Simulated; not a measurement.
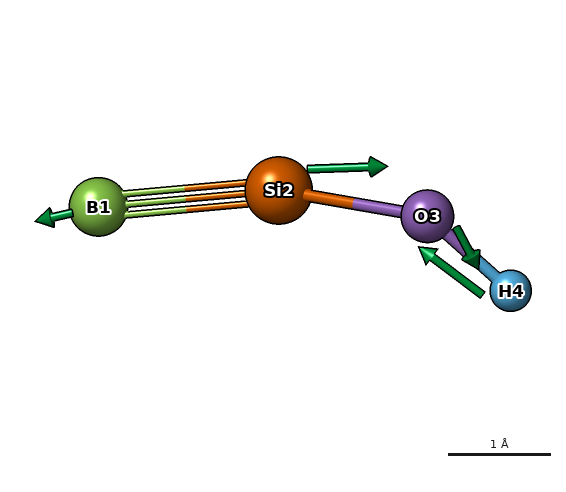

Arrows show the forces on the atoms, 0.2 Å of arrow for 1 eV/Å; forces under a tenth of the largest aren't drawn. Level of theory: PBE-D4/def2-TZVPP.

List the force components in the frame of the picture (x right, y up, z towards the viewer), in eV/Å.

```json
{"atom": "B1", "Fx": "−1.90", "Fy": "−0.44", "Fz": "−0.38"}
{"atom": "Si2", "Fx": "3.99", "Fy": "0.14", "Fz": "1.15"}
{"atom": "O3", "Fx": "1.13", "Fy": "−2.13", "Fz": "−0.75"}
{"atom": "H4", "Fx": "−3.22", "Fy": "2.43", "Fz": "−0.03"}
```

Timing: the PBE-D4/def2-TZVPP run behind this (4 atoms in its input) took 1.2 s of wall time on 4 threads (processor not recorded). The program was a development build.
